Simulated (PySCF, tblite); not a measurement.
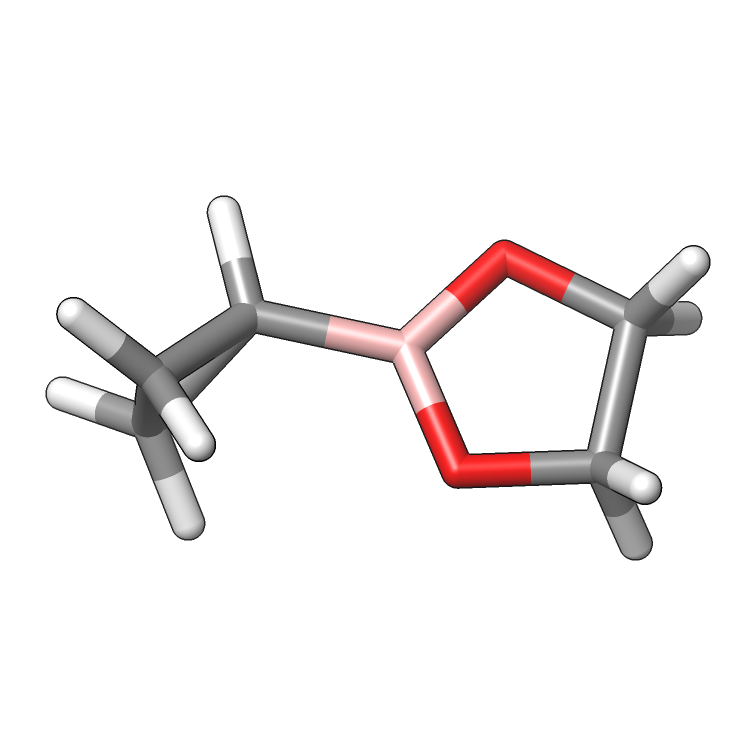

A stick model of a molecule. Every bond is drawn as one stick, whatever its order. Colours: carbon grey, oxygen red, boron pink, hydrogen white.

The computed structure is the end point of a GFN2-xTB optimisation. A GFN2-xTB frequency run at this geometry shows a minimum.

Describe the molecule.

Formula C5H9BO2. SMILES: `C1COB(C2CC2)O1`. Independent rings (smallest set): 1 of 3 members, 1 of 5 members. This geometry has Cs symmetry. Coordination, clear cases only: 2 C tetrahedral; 2 O bent; 1 B trigonal planar.

The parts below concern this one geometry. Atoms keep their numbers from picture to picture.

## Ring current

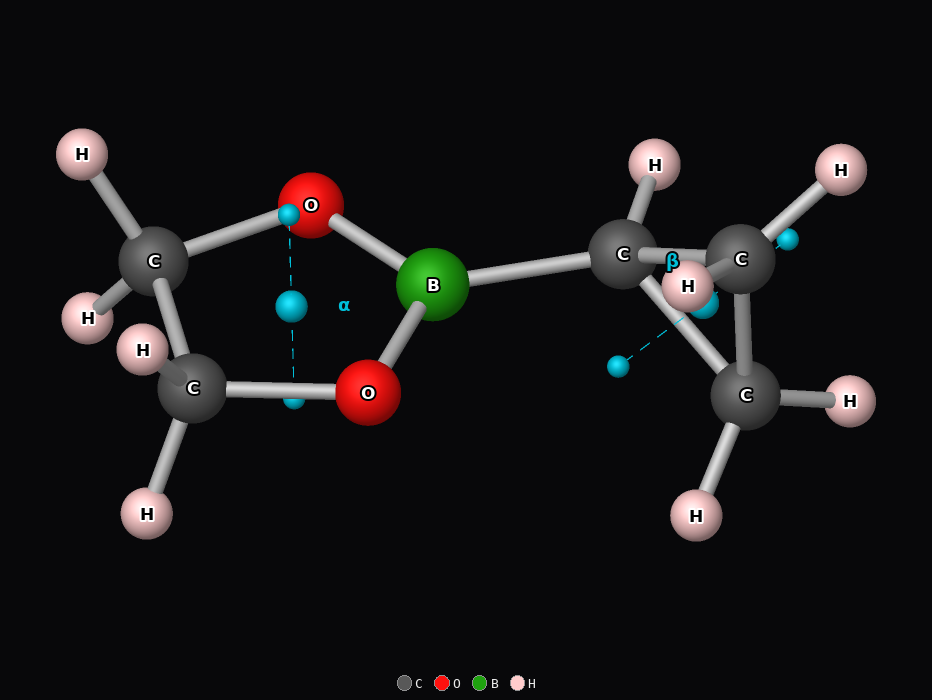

The small points mark where nucleus-independent chemical shifts (NICS) were computed: at the centre of each lettered ring and 1 Å above and below it. A GFN2-xTB frequency run at this geometry shows a minimum. Level of theory: GIAO PBE0/pcSseg-1 NMR shielding, non-relativistic, gas phase (PySCF 2.14.0).

Give NICS(0), NICS(1) and the out-of-plane component NICS(1)zz for each ring (means of the two sides).

```
ring  members  NICS(0)  NICS(1)  NICS(1)zz
   α    C2BO2     −5.7     −2.4       −4.7
   β       C3    −45.2     −8.5      −25.1
```

Values in ppm.

> What do the values say about the ring currents?

Ring α: weak, as in a non-aromatic ring. NICS is one index among several.

## Electronic properties

A GFN2-xTB frequency run at this geometry shows a minimum. Method: PBE0/pcSseg-1, gas phase (PySCF 2.14.0).

> Give the HOMO energy (Kohn–Sham orbital) at this level.

−7.90 eV.

> What is the HOMO–LUMO gap?

9.10 eV.

> Estimate the dipole moment.

1.67 D.

## NMR shielding

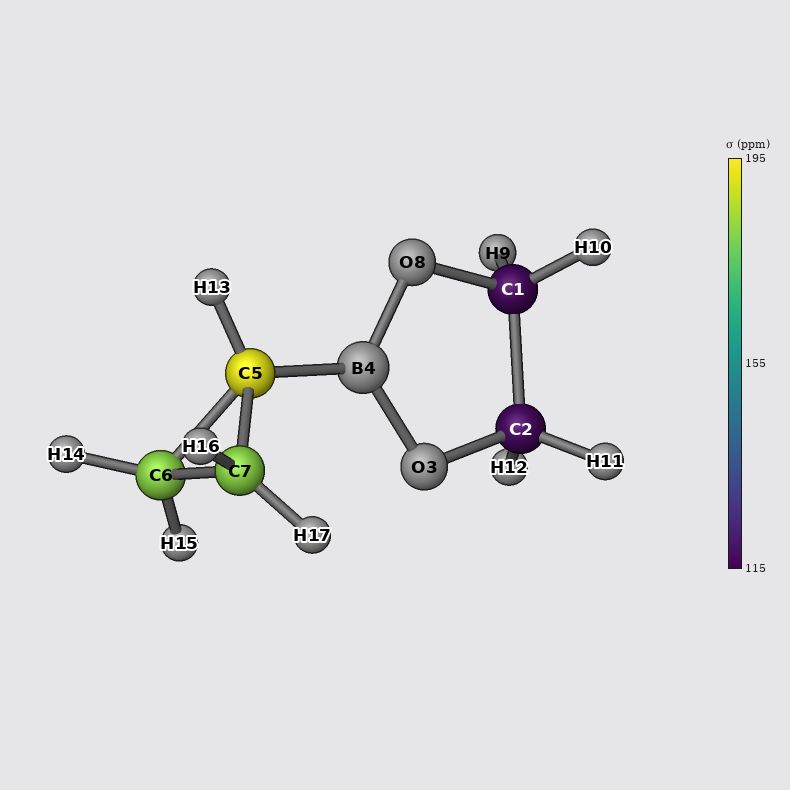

Atoms are coloured by their isotropic NMR shieldings (C only, the others grey). A GFN2-xTB frequency run at this geometry shows a minimum. Method: GIAO PBE0/pcSseg-1 NMR shielding, non-relativistic, gas phase (PySCF 2.14.0).

> Which C atom is the most shielded (lowest chemical shift)?

C5 (191.6 ppm).

> Which C atom is the least shielded (highest chemical shift)?

C1 (117.1 ppm).

> How wide is the range of C shifts?

74.5 ppm.

List the isotropic NMR shieldings of the C atoms.

```json
{"atom": "C1", "σ (ppm)": "117.1"}
{"atom": "C2", "σ (ppm)": "117.4"}
{"atom": "C5", "σ (ppm)": "191.6"}
{"atom": "C6", "σ (ppm)": "180.9"}
{"atom": "C7", "σ (ppm)": "181.0"}
```

The geometry is semi-empirical. Around B such bond lengths and angles can be off by a tenth of an ångström or more and by several degrees, and values that hang on the shape move with them.

Wall times with 17 atoms in the input: PBE0/pcSseg-1 NMR shielding in PySCF, 87 s, on one thread of Intel Xeon at 2.5 GHz. The times give a sense of scale. The hosts were shared with other jobs.
